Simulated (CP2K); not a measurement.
# Inner-shell spectrum of 2-methylfuran

Aim: the absorption lines of gas-phase 2-methylfuran (C K edge), atom by atom, and how they depend on functional, basis and the core-level correction.

Calculated with CP2K 2026.2; linear-response TDDFT with core-valence separation, all-electron GAPW.

## 1. Starting point

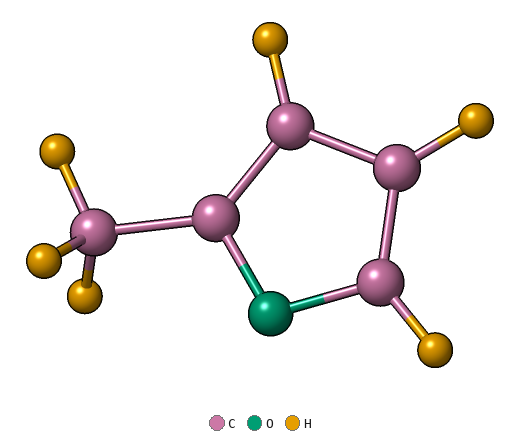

Start, viewed tilted; carbon pink, oxygen teal, hydrogen orange.

Bond lengths: C1–C2 1.476 Å, C2–C3 1.378 Å, C3–C4 1.416 Å, C4–C5 1.375 Å, C2–O6 1.363 Å, C5–O6 1.358 Å, C1–H7 1.094 Å, C1–H8 1.094 Å, C1–H9 1.094 Å, C3–H10 1.081 Å, C4–H11 1.081 Å, C5–H12 1.081 Å. Angles: C1–C2–C3 133.7°, C1–C2–O6 116.2°, C3–C2–O6 110.1°, C2–C1–H7 110.5°, C2–C1–H8 110.5°, C2–C1–H9 111.0°, H7–C1–H8 108.5°, H7–C1–H9 108.2°, H8–C1–H9 108.2°, C2–C3–C4 106.3°, C2–C3–H10 126.2°, C4–C3–H10 127.5°, C3–C4–C5 106.2°, C3–C4–H11 127.7°.

## 2. Geometry

The start structure is a rough guess, built from the bonding pattern.

The input, run.inp:

```
&GLOBAL
  PROJECT mol
  RUN_TYPE GEO_OPT
  PRINT_LEVEL LOW
  PREFERRED_DIAG_LIBRARY SCALAPACK
&END GLOBAL
&MOTION
  &GEO_OPT
    OPTIMIZER BFGS
    MAX_ITER 60
    MAX_FORCE 6.0E-4
    MAX_DR 6.0E-3
    RMS_DR 3.0E-3
  &END GEO_OPT
&END MOTION
&FORCE_EVAL
  &DFT
    BASIS_SET_FILE_NAME BASIS_MOLOPT_UZH
    POTENTIAL_FILE_NAME POTENTIAL_UZH
    CHARGE 0
    &MGRID
      CUTOFF 320
      REL_CUTOFF 40
    &END MGRID
    &SCF
      EPS_SCF 1.0E-6
      MAX_SCF 60
    &END SCF
    &XC
      &XC_FUNCTIONAL PBE
      &END XC_FUNCTIONAL
    &END XC
  &END DFT
  &SUBSYS
    &CELL
      ABC 13 13 13
      PERIODIC XYZ
    &END CELL
    &TOPOLOGY
      &CENTER_COORDINATES
      &END CENTER_COORDINATES
    &END TOPOLOGY
    &COORD
      C     1.892600    0.155300    0.155800
      C     0.426400    0.040600    0.034000
      C    -0.460100   -1.007400    0.160100
      C    -1.748100   -0.469300   -0.077300
      C    -1.563000    0.869100   -0.332300
      O    -0.244800    1.187600   -0.266800
      H     2.156800    0.862500    0.947900
      H     2.328300    0.508900   -0.783700
      H     2.343400   -0.812000    0.397900
      H    -0.207500   -2.032000    0.394400
      H    -2.694500   -0.990800   -0.064600
      H    -2.229600    1.687500   -0.565400
    &END COORD
    &KIND C
      BASIS_SET TZV2P-MOLOPT-PBE-GTH-q4
      POTENTIAL GTH-PBE-q4
    &END KIND
    &KIND O
      BASIS_SET TZV2P-MOLOPT-PBE-GTH-q6
      POTENTIAL GTH-PBE-q6
    &END KIND
    &KIND H
      BASIS_SET TZV2P-MOLOPT-PBE-GTH-q1
      POTENTIAL GTH-PBE-q1
    &END KIND
  &END SUBSYS
&END FORCE_EVAL
```

Started as:

```console
$ OMP_NUM_THREADS=2 cp2k.psmp -i run.inp -o run.out
```

Numbers of over 12 decimals in the logs are rounded to 6 here.

Output:

```text
 [... set-up and first SCF ...]
    18 DIIS/Diag.  0.27E-06    1.4     0.00000040       -48.0061581783 -1.23E-12
  *** SCF run converged in    18 steps ***
  Electronic density on regular grids:        -31.9999999725        0.0000000275
  Core density on regular grids:               31.9999999978       -0.0000000022
  Total charge density on r-space grids:        0.0000000254
  Total charge density g-space grids:           0.0000000254
  Overlap energy of the core charge distribution:               2.95531e-06
[...]
Total charge density on r-space grids:        0.0000000549
  Total charge density g-space grids:           0.0000000549
  Overlap energy of the core charge distribution:               2.87148e-06
  Self energy of the core charge distribution:               -116.638070
  Core Hamiltonian energy:                                     35.674875
  Hartree energy:                                              47.290531
  Exchange-correlation energy:                                -14.334899
  Total energy:                                               -48.007559
 ENERGY| Total FORCE_EVAL ( QS ) energy [hartree]            -48.007559
```

The job ended after 3.2 min (2 threads of Arm Neoverse V1, shared host; peak memory 1.1 GiB; 5.4 min of CPU time).

The optimisation converged. Bond lengths (Å): C1–C2 1.486, C2–C3 1.369, C2–O6 1.381, C3–C4 1.435, C4–C5 1.364, C5–O6 1.378, C–H 1.083 to 1.100.

## 3. C K edge, PBEh(45%), aug-cc-pVDZ

One atom of each bonding pattern is excited: C1 (bonded to C and 3 H), C2 (bonded to 2 C and O), C3 (bonded to 2 C and H), C4 (bonded to 2 C and H) and C5 (bonded to C, O and H).

The input, run.inp:

```
&GLOBAL
  PROJECT mol
  RUN_TYPE ENERGY
  PRINT_LEVEL LOW
  PREFERRED_DIAG_LIBRARY SCALAPACK
&END GLOBAL
&FORCE_EVAL
  &DFT
    BASIS_SET_FILE_NAME EMSL_BASIS_SETS
    POTENTIAL_FILE_NAME POTENTIAL
    AUTO_BASIS RI_XAS MEDIUM
    CHARGE 0
    &MGRID
      CUTOFF 300
      REL_CUTOFF 50
      NGRIDS 5
    &END MGRID
    &QS
      METHOD GAPW
    &END QS
    &POISSON
      PERIODIC NONE
      PSOLVER WAVELET
    &END POISSON
    &SCF
      SCF_GUESS ATOMIC
      EPS_SCF 1.0E-07
      MAX_SCF 60
    &END SCF
    &XC
      &XC_FUNCTIONAL
        &HYB_GGA_XC_PBEH
          _BETA 0.45
        &END HYB_GGA_XC_PBEH
      &END XC_FUNCTIONAL
      &HF
        FRACTION 0.45
        &MEMORY
          MAX_MEMORY 4800
        &END MEMORY
      &END HF
    &END XC
    &XAS_TDP
      &DONOR_STATES
        DEFINE_EXCITED BY_INDEX
        ATOM_LIST 1 2 3 4 5
        STATE_TYPES 1s 1s 1s 1s 1s
        N_SEARCH 6
        LOCALIZE
      &END DONOR_STATES
      TAMM_DANCOFF T
      N_EXCITED 30
      GRID C 150 200
      &KERNEL
        RI_REGION 3
        &XC_FUNCTIONAL
          &HYB_GGA_XC_PBEH
            _BETA 0.45
          &END HYB_GGA_XC_PBEH
        &END XC_FUNCTIONAL
        &EXACT_EXCHANGE
          FRACTION 0.45
        &END EXACT_EXCHANGE
      &END KERNEL
    &END XAS_TDP
    &LOCALIZE
    &END LOCALIZE
  &END DFT
  &SUBSYS
    &CELL
      ABC 14 14 14
      PERIODIC NONE
    &END CELL
    &TOPOLOGY
      &CENTER_COORDINATES
      &END CENTER_COORDINATES
    &END TOPOLOGY
    &COORD
      C     1.908216    0.161928    0.158897
      C     0.432689    0.037224    0.033802
      C    -0.451355   -1.000201    0.163575
      C    -1.762155   -0.468521   -0.079082
      C    -1.593539    0.858798   -0.342747
      O    -0.257627    1.191715   -0.278164
      H     2.185946    0.872030    0.951781
      H     2.363714    0.518863   -0.776779
      H     2.343732   -0.814204    0.402714
      H    -0.195682   -2.026198    0.404835
      H    -2.705317   -1.003481   -0.059023
      H    -2.268623    1.672046   -0.579809
    &END COORD
    &KIND C
      BASIS_SET aug-cc-pVDZ
      POTENTIAL ALL
    &END KIND
    &KIND O
      BASIS_SET aug-cc-pVDZ
      POTENTIAL ALL
    &END KIND
    &KIND H
      BASIS_SET aug-cc-pVDZ
      POTENTIAL ALL
    &END KIND
  &END SUBSYS
&END FORCE_EVAL
```

Output:

```text
[banner, memory and clock lines left out]
 [... set-up lines ...]
 [... banner ...]
 TOTAL NUMBERS AND MAXIMUM NUMBERS
  Total number of            - Atomic kinds:                                   3
                             - Atoms:                                         12
                             - Shell sets:                                    78
                             - Shells:                                        84
                             - Primitive Cartesian functions:                144
                             - Cartesian basis functions:                    204
                             - Spherical basis functions:                    192
  Maximum angular momentum of the orbital basis functions:                     2
 SCF PARAMETERS         Density guess:                                    ATOMIC
                        max_scf:                                              60
                        max_scf_history:                                       0
                        max_diis:                                              4
                        eps_scf:                                        1.00E-07
                        eps_scf_history:                                0.00E+00
                        eps_diis:                                       1.00E-01
                        eps_eigval:                                     1.00E-05
                        level_shift [a.u.]:                             0.000000
                        Mixing method:                           DIRECT_P_MIXING
                        No outer SCF
 Extrapolation method: initial_guess
 Number of electrons:                                                         44
 Number of occupied orbitals:                                                 22
 Number of molecular orbitals:                                                22
 Number of orbital functions:                                                192
 Number of independent orbital functions:                                    192
 SCF WAVEFUNCTION OPTIMIZATION
  Step     Update method      Time    Convergence         Total energy    Change
     1 P_Mix/Diag. 0.40E+00   17.7     1.32080483      -270.9062048102 -2.71E+02
     2 P_Mix/Diag. 0.40E+00    4.1     0.72361858      -269.9516001292  9.55E-01
     3 P_Mix/Diag. 0.40E+00    4.0     0.42239281      -269.5194187436  4.32E-01
     4 P_Mix/Diag. 0.40E+00    4.1     0.24905427      -269.3140703200  2.05E-01
     5 P_Mix/Diag. 0.40E+00    4.1     0.14715128      -269.2109262831  1.03E-01
     6 P_Mix/Diag. 0.40E+00    4.1     0.08671297      -269.1564742646  5.45E-02
     7 DIIS/Diag.  0.27E-02    4.1     0.05838285      -269.1265638088  2.99E-02
     8 DIIS/Diag.  0.32E-03    4.1     0.00140787      -269.0858254145  4.07E-02
     9 DIIS/Diag.  0.15E-03    4.2     0.00076045      -269.0858258437 -4.29E-07
    10 DIIS/Diag.  0.14E-03    4.1     0.00045635      -269.0858258447 -1.06E-09
    11 DIIS/Diag.  0.72E-04    4.2     0.00013032      -269.0858258761 -3.13E-08
    12 DIIS/Diag.  0.37E-05    4.1     0.00000365      -269.0858258813 -5.27E-09
    13 DIIS/Diag.  0.12E-05    4.1     0.00000167      -269.0858258814 -6.17E-11
    14 DIIS/Diag.  0.70E-06    4.2     0.00000091      -269.0858258814 -3.75E-12
    15 DIIS/Diag.  0.24E-06    4.1     0.00000026      -269.0858258814 -9.09E-13
    16 DIIS/Diag.  0.69E-07    4.0     0.00000011      -269.0858258814 -3.41E-13
    17 DIIS/Diag.  0.51E-07    4.0     0.00000005      -269.0858258814  3.98E-13
  *** SCF run converged in    17 steps ***
  Electronic density on regular grids:        -32.8154068411       11.1845931589
  Core density on regular grids:               44.0000000000       -0.0000000000
  Hard and soft densities (Lebedev):         -237.0194037686     -225.8348101757
  Total Rho_soft + Rho1_hard - Rho1_soft      -44.0000004339
  Total charge density (r-space):              -0.0000004339
  Total Rho_soft + Rho0_soft (g-space):        -0.0000005069
  Overlap energy of the core charge distribution:               1.04994e-05
  Self energy of the core charge distribution:               -226.936697
  Core Hamiltonian energy:                                    -40.303148
  Hartree energy:                                              84.027243
  Exchange-correlation energy:                                 -8.773242
  Hartree-Fock Exchange energy:                               -16.304729
  GAPW| Exc from hard and soft atomic rho1:                   -12.555688
  GAPW| local Eh = 1 center integrals:                        -48.239576
  Total energy:                                              -269.085826
  !===========================================================================!
  !                              XAS TDP                                      !
  !    Starting TDDFPT driven X-rays absorption spectroscopy calculations     !
  !===========================================================================!
  # Create and initialize the XAS_TDP environment
 LOCALIZE| The spread relative to a set of orbitals is computed
 LOCALIZE| Orbitals to be localized: Those with index between          1 and        6
 LOCALIZE| Spread defined by the Berry phase operator
 LOCALIZE| Optimal unitary transformation generated by Jacobi algorithm
[...]
[... set-up lines ...]
  XAS_TDP| Exact Exchange Kernel: Yes
  EXACT_EXCHANGE| Scale: 0.450
  EXACT_EXCHANGE| Potential : Coulomb
  EXACT_EXCHANGE| EPS_SCREENING: 1.0E-08
  XAS_TDP| Overlap matrix occupation:  1.00
  # Localizing core orbitals for better identification
    Spread Functional     sum_in -w_i ln(|z_in|^2)    sum_in w_i(1-|z_in|^2)
                          sum_in w_i(1-|z_in|^2)/n
    Initial Spread (Berry) :                 0.6385528270        0.6378162130
                                             0.1063027022
    Localization by iterative Jacobi rotation
    Localization  for spin   1 converged in      2 iterations
    Spread Functional     sum_in -w_i ln(|z_in|^2)    sum_in w_i(1-|z_in|^2)
                          sum_in w_i(1-|z_in|^2)/n
    Total Spread (Berry) :                   0.5457024399        0.5452203283
                                             0.0908700547
  # Diagonalize localized MOs wrt the KS matrix in the subspace of each excited
    atom for better donor state identification.
  # Assign the relevant subset of the    6  lowest energy MOs to excited atoms
                    Associated    Associated        Distance to   MO spread (Ang^2)
  Spin  MO index    atom index     atom kind    MO center (Ang)   -w_i ln(|z_ij|^2)
     1         2             2             C          1.244E-04           2.756E-02
     1         3             5             C          1.315E-04           2.756E-02
     1         4             1             C          2.056E-05           2.757E-02
     1         5             4             C          1.856E-05           2.757E-02
     1         6             3             C          2.056E-05           2.757E-02
  # Integrating the xc kernel on the atomic grids ...
      Excited atom, natoms in RI_REGION:
                 1                    7
                 2                   10
                 3                    9
                 4                    8
                 5                    7
  # Computing the RI 3-center Coulomb integrals ...
  # Computing the RI 3-center Exchange integrals for batch    1(/   3) of 2 atoms of kind: C
  # Start of calculations for donor state of type 1s for atom   3 of kind C
    The following localized MO(s) have been associated with the donor state(s)
    based on the overlap with the components of a minimal STO basis:
                                             Spin   MO index     overlap(sum)
                                                1          6          0.97799
    The next best overlap for spin 1 is 0.00000 for MO with index    1
    Mulliken population analysis retricted to the associated MO(s) yields:
                                                  Spin  MO index     charge
                                                     1         6      0.976
    Calculations done:
    First singlet XAS excitation energy (eV):                282.152378
  # Start of calculations for donor state of type 1s for atom   4 of kind C
    The following localized MO(s) have been associated with the donor state(s)
    based on the overlap with the components of a minimal STO basis:
                                             Spin   MO index     overlap(sum)
                                                1          5          0.98121
    The next best overlap for spin 1 is 0.00000 for MO with index    1
    Mulliken population analysis retricted to the associated MO(s) yields:
                                                  Spin  MO index     charge
                                                     1         5      0.980
    Calculations done:
    First singlet XAS excitation energy (eV):                282.021236
  # Computing the RI 3-center Exchange integrals for batch    2(/   3) of 1 atoms of kind: C
  # Start of calculations for donor state of type 1s for atom   5 of kind C
    The following localized MO(s) have been associated with the donor state(s)
    based on the overlap with the components of a minimal STO basis:
                                             Spin   MO index     overlap(sum)
                                                1          3          0.98599
    The next best overlap for spin 1 is 0.00000 for MO with index    1
    Mulliken population analysis retricted to the associated MO(s) yields:
                                                  Spin  MO index     charge
                                                     1         3      0.985
    Calculations done:
    First singlet XAS excitation energy (eV):                282.755846
  # Computing the RI 3-center Exchange integrals for batch    3(/   3) of 2 atoms of kind: C
  # Start of calculations for donor state of type 1s for atom   1 of kind C
    The following localized MO(s) have been associated with the donor state(s)
    based on the overlap with the components of a minimal STO basis:
                                             Spin   MO index     overlap(sum)
                                                1          4          0.98892
    The next best overlap for spin 1 is 0.00000 for MO with index    1
    Mulliken population analysis retricted to the associated MO(s) yields:
                                                  Spin  MO index     charge
                                                     1         4      0.988
    Calculations done:
    First singlet XAS excitation energy (eV):                284.024852
  # Start of calculations for donor state of type 1s for atom   2 of kind C
    The following localized MO(s) have been associated with the donor state(s)
    based on the overlap with the components of a minimal STO basis:
                                             Spin   MO index     overlap(sum)
                                                1          2          0.98737
    The next best overlap for spin 1 is 0.00000 for MO with index    1
    Mulliken population analysis retricted to the associated MO(s) yields:
                                                  Spin  MO index     charge
                                                     1         2      0.987
    Calculations done:
    First singlet XAS excitation energy (eV):                282.952717
  !===========================================================================!
  !     End of TDDFPT driven X-rays absorption spectroscopy calculations      !
  !===========================================================================!
 ENERGY| Total FORCE_EVAL ( QS ) energy [hartree]           -269.085826
```

Elapsed: 1.8 min, on 2 threads; peak memory 2.3 GiB.

192 basis functions. The leading line of an atom is its first one with 35 % of the strongest within 2.5 eV of its lowest line over the strength cut. The first lines with a strength over 0.0015, states within 0.01 eV together:

| atom | energy (eV) | states | strength, one atom |
| --- | --- | --- | --- |
| C1 (bonded to C and 3 H) | 284.02 | 2 | 0.0095 |
|  | 284.75 | 1 | 0.0223 |
|  | 285.13 | 1 | 0.0145 |
|  | 285.83 | 1 | 0.0025 |
|  | 286.31 | 1 | 0.0028 |
|  | 286.39 | 1 | 0.0026 |
|  | 286.43 | 1 | 0.0033 |
| C2 (bonded to 2 C and O) | 282.95 | 1 | 0.0564 |
|  | 285.90 | 1 | 0.0024 |
|  | 286.56 | 1 | 0.0091 |
|  | 286.71 | 1 | 0.0018 |
|  | 287.11 | 1 | 0.0221 |
|  | 287.46 | 1 | 0.0088 |
|  | 288.17 | 1 | 0.0018 |
| C3 (bonded to 2 C and H) | 282.15 | 1 | 0.0437 |
|  | 284.00 | 1 | 0.0083 |
|  | 284.20 | 1 | 0.0091 |
|  | 284.83 | 1 | 0.0020 |
|  | 284.97 | 1 | 0.0026 |
|  | 285.38 | 1 | 0.0028 |
|  | 285.93 | 1 | 0.0018 |
| C4 (bonded to 2 C and H) | 282.02 | 1 | 0.0469 |
|  | 284.13 | 1 | 0.0092 |
|  | 284.47 | 1 | 0.0078 |
|  | 285.80 | 1 | 0.0032 |
|  | 285.95 | 1 | 0.0030 |
|  | 286.23 | 1 | 0.0023 |
|  | 286.49 | 1 | 0.0019 |
| C5 (bonded to C, O and H) | 282.76 | 1 | 0.0528 |
|  | 285.42 | 1 | 0.0141 |
|  | 286.06 | 1 | 0.0076 |
|  | 286.42 | 1 | 0.0030 |
|  | 286.77 | 1 | 0.0109 |
|  | 286.88 | 1 | 0.0041 |
|  | 287.29 | 1 | 0.0048 |

On this uncorrected scale the thresholds (GW2X ionisation energy less its shift, from the run below) lie at C1 286.1, C2 287.5, C3 285.8, C4 285.9 and C5 287.2 eV; lines above them are discretised continuum.

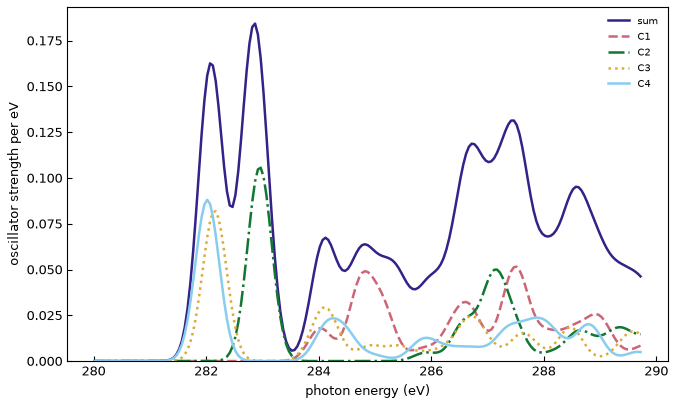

The C K spectrum of all atoms, Gaussian full width 0.5 eV.

(Continued in part 2 of 2.)

[Banner, clock and machine lines of the logs are left out without a mark of their own.]

[Logs are printed without paths, hosts, clocks, repeated set-up lines and the standing remarks that a program may print on its own settings, such as how far it seeks lower states.]

[Hosts, paths, dates, database ids (printed as entryN), source tags and the programs' standing remarks are cut or masked in the printed files.]
